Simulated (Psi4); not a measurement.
# AlSi2H5O (SMILES [SiH3][Al]1[O][SiH2]1): a chain of runs

Wanted: a structure relaxation (singlet AlSi2H5O, MP2/def2-SVPD), then a single-point energy (doublet AlSi2H5O+, UMP2/def2-SVPD), then a geometry optimisation (doublet AlSi2H5O+, UMP2/def2-SVPD), then the energy (doublet AlSi2H5O−, UMP2/def2-SVPD), then a structure relaxation (doublet AlSi2H5O−, UMP2/def2-SVPD) of AlH5OSi2. 

Program for the calculation: Psi4 1.11.

### Step 1. The system as given

AlSi2H5O has 9 atoms, charge 0, and is taken as a singlet. As SMILES, `[SiH3][Al]1[O][SiH2]1`. Geometry: relaxed at PBE0-D4/def2-TZVP. The run starts from this shape.

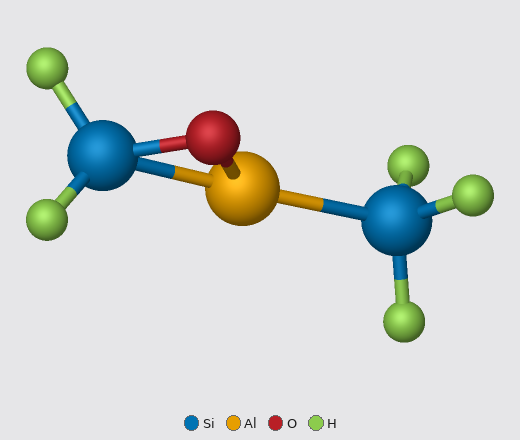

Viewed from a chosen angle; silicon blue, aluminium amber, oxygen red, hydrogen green.

### Step 2. A structure relaxation at MP2/def2-SVPD (density fitting, density fitting for correlation) (run 1)

The input, alh5osi2.xyz:

```xyz
9
AlH5OSi2
Si    -0.652900     1.717100    -1.334700
Al    -0.124900    -0.148900     0.162800
O      1.392700    -0.965300     0.434300
Si     0.478600    -1.877700     1.520900
H     -1.763800     1.326700    -2.244900
H     -1.100100     2.886400    -0.529300
H      0.526500     2.112800    -2.150200
H      0.403300    -3.327600     1.187000
H      0.929000    -1.770000     2.936900
```

The input, calc.py:

```python
import psi4

psi4.set_memory('1600 MB')
psi4.set_num_threads(1)
psi4.set_output_file('output.dat', False)

with open('alh5osi2.xyz') as f:
    atoms = ''.join(f.readlines()[2:])
geom = psi4.geometry('0 1\n' + atoms + 'symmetry c1')

psi4.set_options({
    'reference': 'rhf',
    'num_frozen_docc': 16,
})

E, wfn = psi4.optimize("mp2/def2-SVPD", return_wfn=True)
print(f'total energy {E:.8f} hartree = {E * 27.211386:.5f} eV')
print(geom.to_string(dtype='xyz', units='Angstrom'))
```

The run is started by

```sh
$ python calc.py
```

output.dat:

```text
Psi4 1.11 release

gradient() will perform analytic gradient computation.
    SCF Algorithm Type (re)set to DF.

   => Loading Basis Set <=

    Name: DEF2-SVPD
    Role: ORBITAL
    Keyword: BASIS

         ---------------------------------------------------------
                                   SCF
                              RHF Reference
                        1 Threads,   1525 MiB Core
         ---------------------------------------------------------

  ==> Geometry <==

    Molecular point group: c1
    Full point group: C1

    Geometry (in Angstrom), charge = 0, multiplicity = 1:

       Center              X                  Y                   Z               Mass
    ------------   -----------------  -----------------  -----------------  -----------------
         SI          -0.778098147384     1.935554836025    -1.486107249857    27.976926534650
         AL          -0.250098147384     0.069554836025     0.011392750143    26.981538530000
         O            1.267501852616    -0.746845163975     0.282892750143    15.994914619570
[... 5 lines of this table left out ...]
         H            0.803801852616    -1.551545163975     2.785492750143     1.007825032230

  Running in c1 symmetry.

  Rotational constants: A =      0.57060  B =      0.04358  C =      0.04166 [cm^-1]
  Rotational constants: A =  17106.28096  B =   1306.56226  C =   1248.86075 [MHz]
  Nuclear repulsion =  235.013438799962699

  Charge       = 0
  Multiplicity = 1
  Electrons    = 54
  Nalpha       = 27
  Nbeta        = 27

  ==> Algorithm <==

  SCF Algorithm Type is DF.
  DIIS enabled.
  MOM disabled.
  Fractional occupation disabled.
  Guess Type is SAD.
  Energy threshold   = 1.00e-10
  Density threshold  = 1.00e-10
  Integral threshold = 1.00e-12

  ==> Primary Basis <==

  Basis Set: DEF2-SVPD
    Blend: DEF2-SVPD
    Number of shells: 59
    Number of basis functions: 135
    Number of Cartesian functions: 143
    Spherical Harmonics?: true
    Max angular momentum: 2

   => Loading Basis Set <=

    Name: (DEF2-SVPD AUX)
    Role: JKFIT
    Keyword: DF_BASIS_SCF

  ==> Integral Setup <==

  DFHelper Memory: AOs need 0.078 GiB; user supplied 1.118 GiB.
  SCF_SUBTYPE=INCORE selected. In-core MEM_DF algorithm will be used.
  Using in-core AOs.

  ==> MemDFJK: Density-Fitted J/K Matrices <==

    J tasked:                   Yes
    K tasked:                   Yes
    wK tasked:                   No
    Memory [MiB]:              1144
    Algorithm:                 Core
    Schwarz Cutoff:           1E-12
    Mask sparsity (%):       3.9067
    Fitting Condition:        1E-10

   => Auxiliary Basis Set <=

  Basis Set: (DEF2-SVPD AUX)
    Blend: DEF2-UNIVERSAL-JKFIT
    Number of shells: 169
    Number of basis functions: 551
    Number of Cartesian functions: 658
    Spherical Harmonics?: true
    Max angular momentum: 4

  Minimum eigenvalue in the overlap matrix is 3.0009133577E-04.
  Reciprocal condition number of the overlap matrix is 3.8925050800E-05.
    Using symmetric orthogonalization.

  ==> Pre-Iterations <==

  SCF Guess: Superposition of Atomic Densities via on-the-fly atomic UHF (no occupation information).

   -------------------------
    Irrep   Nso     Nmo
   -------------------------
     A        135     135
   -------------------------
    Total     135     135
   -------------------------

  ==> Iterations <==

                           Total Energy        Delta E     RMS |[F,P]|

   @DF-RHF iter SAD:  -896.30315507110629   -8.96303e+02   0.00000e+00
   @DF-RHF iter   1:  -897.08906621282460   -7.85911e-01   4.22639e-03 ADIIS/DIIS
   @DF-RHF iter   2:  -897.15619547967026   -6.71293e-02   3.75409e-03 ADIIS/DIIS
   @DF-RHF iter   3:  -897.25988877687996   -1.03693e-01   3.33175e-04 ADIIS/DIIS
   @DF-RHF iter   4:  -897.26282122598548   -2.93245e-03   6.60684e-05 DIIS
   @DF-RHF iter   5:  -897.26299429684354   -1.73071e-04   1.84006e-05 DIIS
   @DF-RHF iter   6:  -897.26300664010864   -1.23433e-05   4.48704e-06 DIIS
   @DF-RHF iter   7:  -897.26300766654992   -1.02644e-06   1.68395e-06 DIIS
   @DF-RHF iter   8:  -897.26300781127691   -1.44727e-07   4.93042e-07 DIIS
   @DF-RHF iter   9:  -897.26300782542660   -1.41497e-08   1.27349e-07 DIIS
   @DF-RHF iter  10:  -897.26300782615101   -7.24413e-10   2.68043e-08 DIIS
   @DF-RHF iter  11:  -897.26300782617909   -2.80806e-11   6.87535e-09 DIIS
   @DF-RHF iter  12:  -897.26300782617909    0.00000e+00   2.21525e-09 DIIS
   @DF-RHF iter  13:  -897.26300782618171   -2.61480e-12   6.76687e-10 DIIS
   @DF-RHF iter  14:  -897.26300782618125    4.54747e-13   3.06006e-10 DIIS
   @DF-RHF iter  15:  -897.26300782618137   -1.13687e-13   6.01265e-11 DIIS
  Energy and wave function converged.

  ==> Post-Iterations <==

    Orbital Energies [Eh]
    ---------------------

    Doubly Occupied:

       1A    -68.778600     2A    -68.768003     3A    -58.480093
       4A    -20.527979     5A     -6.141486     6A     -6.137730
       7A     -4.912157     8A     -4.252760     9A     -4.251801
[... 5 lines of this table left out ...]
      25A     -0.439964    26A     -0.426493    27A     -0.308621

    Virtual:

      28A      0.036634    29A      0.042295    30A      0.067439
      31A      0.083360    32A      0.105133    33A      0.114821
      34A      0.118144    35A      0.138841    36A      0.156402
[... 32 lines of this table left out ...]
     133A      3.257537   134A      3.425177   135A      3.547818

    Final Occupation by Irrep:
              A
    DOCC [    27 ]
    NA   [    27 ]
    NB   [    27 ]

  @DF-RHF Final Energy:  -897.26300782618137

   => Energetics <=

[... 20 lines left out ...]
 Dipole Z            :          1.2788836           -1.4718916           -0.1930080
[... 140 lines left out ...]
	 SCS Same-Spin Energy      =      -0.0329185497754344 [Eh]
[... 167 lines left out ...]
   @DF-RHF iter   2:  -897.26241774387734   -3.54437e-04   4.57596e-05 DIIS
[... 10 lines left out ...]
   @DF-RHF iter  13:  -897.26250790837230    1.59162e-12   8.05750e-11 DIIS
[... 61 lines left out ...]
  Reference energy  = -897.262507908372299
[... 43 lines left out ...]
	 SCS Correlation Energy    =      -0.4697923826360009 [Eh]
[... 136 lines left out ...]
   @DF-RHF iter   4:  -897.26145068891674   -6.83911e-05   1.53197e-05 DIIS
[... 10 lines left out ...]
  Energy and wave function converged.
[... 64 lines left out ...]
             Iter  Converged  Remaining    Residual
[... 40 lines left out ...]
	 SCS Total Energy          =    -897.7325406119795161 [Eh]
[... 136 lines left out ...]
   @DF-RHF iter   5:  -897.26128287516667   -2.81295e-09   7.30754e-08 DIIS
[... 21 lines left out ...]
    One-Electron Energy =               -1707.3354984007821713
[... 78 lines left out ...]
	 Same-Spin Energy          =      -0.0999207542046151 [Eh]
[... 69 lines left out ...]
	  Convergence Criteria     1.00e-06 *    3.00e-04 *             o    1.20e-03 *             o
[... 82 lines left out ...]
   @DF-RHF iter   9:  -897.26124642311356   -6.82121e-13   1.56166e-09 DIIS
[... 35 lines left out ...]
 Dipole X            :          0.5315495           -1.3767665           -0.8452170
[... 64 lines left out ...]
	 Total Energy              =    -897.7261898169413143 [Eh]
[... 141 lines left out ...]
   @DF-RHF iter   1:  -897.26124944543642    6.60345e-04   9.69941e-06 DIIS
[... 10 lines left out ...]
   @DF-RHF iter  12:  -897.26125209138036    1.81899e-12   3.13709e-11 DIIS
[... 61 lines left out ...]
  Reference energy  = -897.261252091380356
[... 43 lines left out ...]
	 SCS Correlation Energy    =      -0.4713194674636397 [Eh]
[... 136 lines left out ...]
   @DF-RHF iter   4:  -897.26128030637074   -8.33160e-08   5.70971e-07 DIIS
[... 18 lines left out ...]
  @DF-RHF Final Energy:  -897.26128031714200
[... 81 lines left out ...]
	 Reference Energy          =    -897.2612803171419955 [Eh]
[... 64 lines left out ...]
	Measures of convergence in internal coordinates in au.
[... 98 lines left out ...]
   @DF-RHF iter   7:  -897.25998905916288   -5.69211e-08   3.20750e-07 DIIS
[... 21 lines left out ...]
    Nuclear Repulsion Energy =            230.9912790398600180
[... 78 lines left out ...]
	 Singles Energy            =      -0.0000000000000000 [Eh]
[... 71 lines left out ...]
	 Singles Energy            =      -0.0000000000000000 [Eh]
[... 68 lines left out ...]
	   Step    Total Energy     Delta E     Max Force     RMS Force      Max Disp      RMS Disp
[... 83 lines left out ...]
   @DF-RHF iter   8:  -897.26123513621724   -2.73656e-09   5.31127e-08 DIIS
[... 21 lines left out ...]
    Two-Electron Energy =                 578.3134889874717146
[... 78 lines left out ...]
	 Opposite-Spin Energy      =      -0.3650015987009894 [Eh]
[... 151 lines left out ...]
                           Total Energy        Delta E     RMS |[F,P]|
[... 11 lines left out ...]
   @DF-RHF iter  10:  -897.26134339798693   -5.68434e-13   1.91357e-09 DIIS
[... 35 lines left out ...]
 Dipole X            :          0.6392299           -1.4392708           -0.8000409
[... 64 lines left out ...]
	 Total Energy              =    -897.7261964670449288 [Eh]
[... 141 lines left out ...]
   @DF-RHF iter   1:  -897.26130542370322    8.47464e-04   5.44990e-06 DIIS
[... 10 lines left out ...]
  Energy and wave function converged.
[... 64 lines left out ...]
             Iter  Converged  Remaining    Residual
[... 40 lines left out ...]
	 SCS Total Energy          =    -897.7325905939741233 [Eh]
[... 136 lines left out ...]
   @DF-RHF iter   5:  -897.26128659332358   -5.08879e-08   4.95514e-07 DIIS
[... 21 lines left out ...]
    Nuclear Repulsion Energy =            231.7201413967459871
[... 78 lines left out ...]
	 Singles Energy            =      -0.0000000000000000 [Eh]
[... 68 lines left out ...]
	   Step    Total Energy     Delta E     Max Force     RMS Force      Max Disp      RMS Disp
[... 83 lines left out ...]
   @DF-RHF iter   8:  -897.26129365102429   -4.54747e-11   7.54388e-09 DIIS
[... 40 lines left out ...]
    Total Energy =                       -897.2612936510295185
[... 13 lines left out ...]
 L = 1.  Multiply by 2.5417464519 to convert [e a0] to [Debye]
 Dipole X            :          0.6469163           -1.4498542           -0.8029379
 Dipole Y            :         -1.6214809            2.2630495            0.6415687
 Dipole Z            :          1.1696284           -1.2409315           -0.0713031
 Magnitude           :                                                    1.0302445

 ------------------------------------------------------------------------------------

	total time  =          2 seconds =       0.03 minutes

  //>>>>>>>>>>>>>>>>>>>>>>>>>>>>>>>>>>>//
  //               DFMP2               //
  //<<<<<<<<<<<<<<<<<<<<<<<<<<<<<<<<<<<//

  ==> Geometry <==

    Molecular point group: c1
    Full point group: C1

    Geometry (in Angstrom), charge = 0, multiplicity = 1:

       Center              X                  Y                   Z               Mass
    ------------   -----------------  -----------------  -----------------  -----------------
         SI          -0.794223036725     1.977630016418    -1.465632508163    27.976926534650
         AL          -0.195588463011     0.114025857906     0.023720231787    26.981538530000
         O            1.223955179473    -0.963087981095     0.081842979560    15.994914619570
[... 5 lines of this table left out ...]
         H            1.078921406777    -1.513352362081     2.729427973415     1.007825032230

  Nuclear repulsion =  231.731504392925785
  Reference energy  = -897.261293651029519

  => Iterations <=

             Iter  Converged  Remaining    Residual
  CGR           1          0          1   1.679E-01
  CGR           2          0          1   2.923E-02
  CGR           3          0          1   9.413E-03
  CGR           4          0          1   3.056E-03
  CGR           5          0          1   6.972E-04
  CGR           6          0          1   1.547E-04
  CGR           7          0          1   5.032E-05
  CGR           8          0          1   1.411E-05
  CGR           9          0          1   4.294E-06
  CGR          10          1          0   7.626E-07

    CGRSolver converged.

   => Auxiliary Basis Set <=

  Basis Set: (DEF2-SVPD AUX)
    Blend: DEF2-UNIVERSAL-JKFIT
    Number of shells: 169
    Number of basis functions: 551
    Number of Cartesian functions: 658
    Spherical Harmonics?: true
    Max angular momentum: 4

	-----------------------------------------------------------
	 ==================> DF-MP2 Energies <====================
	-----------------------------------------------------------
	 Reference Energy          =    -897.2612936510295185 [Eh]
	 Singles Energy            =      -0.0000000000000000 [Eh]
	 Same-Spin Energy          =      -0.0999357536873113 [Eh]
	 Opposite-Spin Energy      =      -0.3649849855320020 [Eh]
	 Correlation Energy        =      -0.4649207392193134 [Eh]
	 Total Energy              =    -897.7262143902488560 [Eh]
	-----------------------------------------------------------
	 ================> DF-SCS-MP2 Energies <==================
	-----------------------------------------------------------
	 SCS Same-Spin Scale       =       0.3333333333333333 [-]
	 SCS Opposite-Spin Scale   =       1.2000000000000000 [-]
	 SCS Same-Spin Energy      =      -0.0333119178957704 [Eh]
	 SCS Opposite-Spin Energy  =      -0.4379819826384024 [Eh]
	 SCS Correlation Energy    =      -0.4712939005341729 [Eh]
	 SCS Total Energy          =    -897.7325875515637108 [Eh]
	-----------------------------------------------------------

  -Total Gradient:
     Atom            X                  Y                   Z
    ------   -----------------  -----------------  -----------------
       1       -0.000000821616     0.000017873280     0.000019281167
       2        0.000006962658    -0.000077315757     0.000008855575
       3        0.000008991660     0.000031124861    -0.000030489825
[... 5 lines of this table left out ...]
       9        0.000004127543     0.000014123594    -0.000019191010

	total time  =          6 seconds =       0.10 minutes

    			-----------------------------------------

    			 OPTKING 3.0: for geometry optimizations

    			        with contributions from

    			-----------------------------------------

	                            ===> Fragment 1 <==

	 Z (Atomic Numbers)          Masses                          Geom
	      14.000000            27.976927         -1.50086402  3.73717911 -2.76964404
	      13.000000            26.981539         -0.36960863  0.21547764  0.04482474
	       8.000000            15.994915          2.31294008 -1.81997252  0.15466082
[... 5 lines of this table left out ...]
	       1.000000             1.007825          2.03886597 -2.85982150  5.15787135

	 - Coordinate -           - BOHR/RAD -       - ANG/DEG -
	 R(1,2)           =         4.647941           2.459584
	 R(1,5)           =         2.807807           1.485828
	 R(1,6)           =         2.808122           1.485994
[... 30 lines of this table left out ...]
	 D(3,2,4,9)       =         1.596143          91.452272

	        --- Internal Coordinate Step in ANG or DEG, aJ/ANG or AJ/DEG ---
	-------------------------------------------------------------------------------
	           Coordinate      Previous         Force          Change          New
	           ----------      --------        ------          ------        ------
	               R(1,2)       2.45958        0.00011        0.00010       2.45968
	               R(1,5)       1.48583        0.00008        0.00004       1.48587
	               R(1,6)       1.48599        0.00008        0.00002       1.48602
[... 30 lines of this table left out ...]
	           D(3,2,4,9)      91.45227        0.00000        0.02924      91.48151
	-------------------------------------------------------------------------------

	                                 ==> Convergence Check <==

	Measures of convergence in internal coordinates in au.

	Criteria marked as inactive (o), active & met (*), and active & unmet ( ).

	----------------------------------------------------------------------------------------------
	   Step    Total Energy     Delta E     Max Force     RMS Force      Max Disp      RMS Disp
	----------------------------------------------------------------------------------------------
	  Convergence Criteria     1.00e-06 *    3.00e-04 *             o    1.20e-03 *             o
	----------------------------------------------------------------------------------------------
	    20    -897.72621439   -6.34e-07 *    5.39e-05 *    1.77e-05 o    1.41e-02      4.13e-03 o  ~
	----------------------------------------------------------------------------------------------

Next Geometry in Ang
	Fragment 1 (Ang)

	   Si  -0.7936245514   1.9783121446  -1.4654197575
	   Al  -0.1936378742   0.1161807534   0.0253918151
	    O   1.2209867505  -0.9679850502   0.0777708544
[... 5 lines of this table left out ...]
	    H   1.0863342727  -1.5151442483   2.7267692427

    Final optimized geometry and variables:
    Molecular point group: c1
    Full point group: C1

    Geometry (in Angstrom), charge = 0, multiplicity = 1:

    SI          -0.794223036725     1.977630016418    -1.465632508163
    AL          -0.195588463011     0.114025857906     0.023720231787
    O            1.223955179473    -0.963087981095     0.081842979560
[... 5 lines of this table left out ...]
    H            1.078921406777    -1.513352362081     2.729427973415

[set-up sections that repeat, and orbital energies of the middle runs, are left out above]
```

Standard output:

```text
Optimizer: Optimization complete!
total energy -897.72621439 hartree = -24428.37454 eV
9
0 1 AlH5OSi2
Si                   -0.794223036725     1.977630016418    -1.465632508163
Al                   -0.195588463011     0.114025857906     0.023720231787
O                     1.223955179473    -0.963087981095     0.081842979560
Si                    0.345628256623    -1.627893061982     1.442800108371
H                    -2.120030632008     1.712556617959    -2.081793221477
H                    -0.884857820035     3.231062922320    -0.672619674361
H                     0.219775732792     2.146889244502    -2.536651290331
H                    -0.029702994993    -3.053551840358     1.261510293423
H                     1.078921406777    -1.513352362081     2.729427973415
```

It took 2.6 min on 1 thread of Intel Xeon Platinum 8259CL at 2.50GHz (Skylake/Cascade Lake), shared host; peak memory 0.41 GiB.

The path in brief:

| step | energy from the first frame kept (eV) | largest force (eV/Å) |
| --- | --- | --- |
| 0 | 0.0000 | 1.6878 |
| 1 | -0.0534 | 0.6061 |
| 2 | -0.0619 | 0.1171 |
| 3 | -0.0625 | 0.0725 |
| 4 | -0.0631 | 0.0440 |
| 5 | -0.0634 | 0.0357 |
| 6 | -0.0636 | 0.0293 |
| 7 | -0.0200 | 0.5979 |
| 8 | -0.0603 | 0.1015 |
| 9 | -0.0636 | 0.0145 |
| 10 | -0.0442 | 0.3461 |
| 11 | -0.0473 | 0.3381 |
| 12 | -0.0561 | 0.1420 |
| 13 | -0.0618 | 0.1117 |
| 14 | -0.0617 | 0.0751 |
| 15 | -0.0632 | 0.0684 |
| 16 | -0.0633 | 0.0751 |
| 17 | -0.0637 | 0.0247 |
| 18 | -0.0637 | 0.0105 |
| 19 | -0.0637 | 0.0040 |

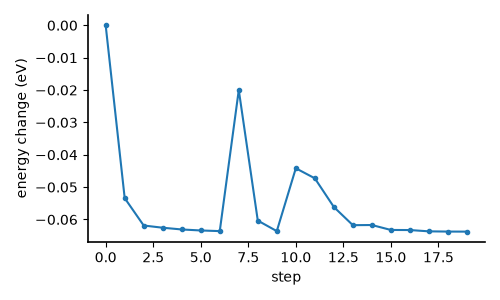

Energy along the run.

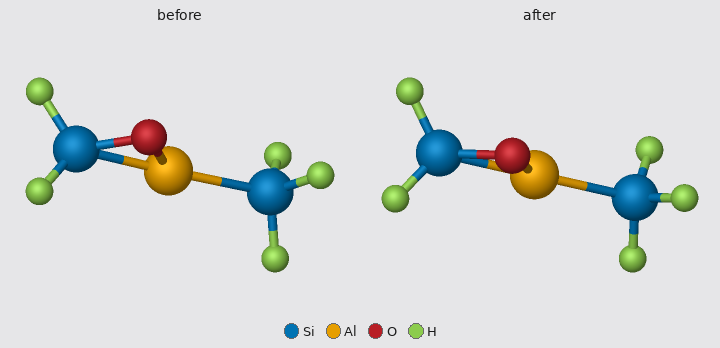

Before and after, at one scale.

After the run. Bond lengths: Si1–Al2 2.460 Å, Al2–O3 1.783 Å, Al2–Si4 2.311 Å, O3–Si4 1.751 Å, Si1–H5 1.486 Å, Si1–H6 1.486 Å, Si1–H7 1.485 Å, Si4–H8 1.485 Å, Si4–H9 1.485 Å. Some angles: Si1–Al2–O3 132.2°, Si1–Al2–Si4 179.2°, O3–Al2–Si4 48.6°, Al2–O3–Si4 81.7°, Al2–Si4–O3 49.8°, Al2–Si1–H5 109.5°, Al2–Si1–H6 109.3°, Al2–Si1–H7 110.9°, Al2–Si4–H8 126.1°, Al2–Si4–H9 126.1°.

[end of part 1 of 3]
